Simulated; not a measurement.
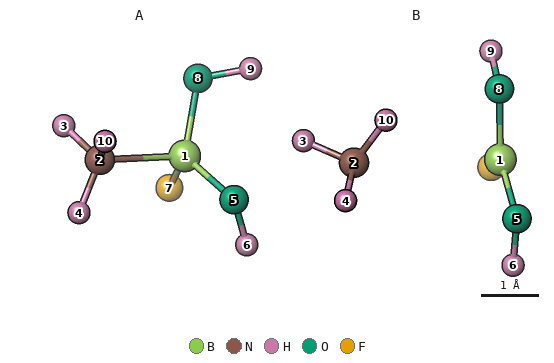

Two geometries of BNH$_{5}$O$_{2}$F, drawn at one scale. One is the start of a relaxation, the other its converged end. A ball-and-stick model, seen at a tilt.

All numbers below come from RKS BHLYP-D4/def2-SVP. Set-up: no spin polarisation; force threshold 0.03 eV/Å; at most 50 steps.

### Which geometry has the lower energy?

Structure A is the relaxed one. The run was meant to prepare an end point of a later path (reaction) calculation, from a guessed geometry; whether the relaxed structure still is that end point isn't judged here. The energy falls by 6.24 kcal/mol in 24 accepted moves (29 points after the start). Largest force component: 0.92 eV/Å at the start, 0.0095 eV/Å at the end. The line search rejected the trial steps at points 3, 17, 24, 27, 28 of the run, counted from 0. The largest move after the best rigid fit is that of F7, 0.90 Å. Largest moves by element: F 0.90 Å, H 0.77 Å, B 0.70 Å, O 0.64 Å, N 0.41 Å. Near-neighbour distances that change, for instance: B1–N2 2.747 → 1.689 Å, B1–O5 1.341 → 1.408 Å, B1–F7 1.331 → 1.390 Å, B1–O8 1.377 → 1.403 Å. New bonds form, among them: B1–N2 (2.75 → 1.69 Å). Bond angles that change, for instance: O5–B1–F7 121.1° → 112.8°, F7–B1–O8 119.4° → 116.0°, O5–B1–O8 119.2° → 116.0°. The run took 67 s on 2 threads of Arm Neoverse V2, with other jobs on the host, peak memory 0.18 GiB.

Limits of the set-up: the start holds two separate molecules, 2.2 Å apart at their closest, whose relative position is a soft coordinate.
